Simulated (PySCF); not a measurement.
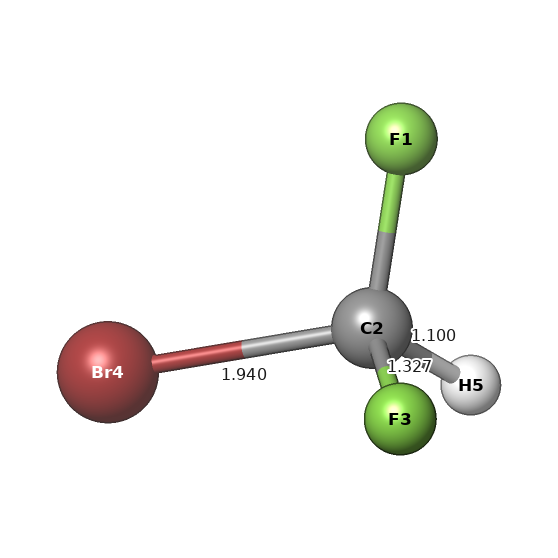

The numbers beside the sticks are distances in Å. Sticks don't show bond order. Computed geometry: PBE0-D3(BJ)/def2-SVP optimisation. No frequency run is at hand to confirm it as a minimum.

### Which of the marked bonds are single, double, triple or aromatic?

C2–F3 single; C2–Br4 single; C2–H5 single.

### Give the structure as SMILES.

FC(F)Br

The PBE0-D3(BJ)/def2-SVP geometry optimisation behind this (5 atoms in its input) took 14 s of wall time on one thread (processor not recorded).
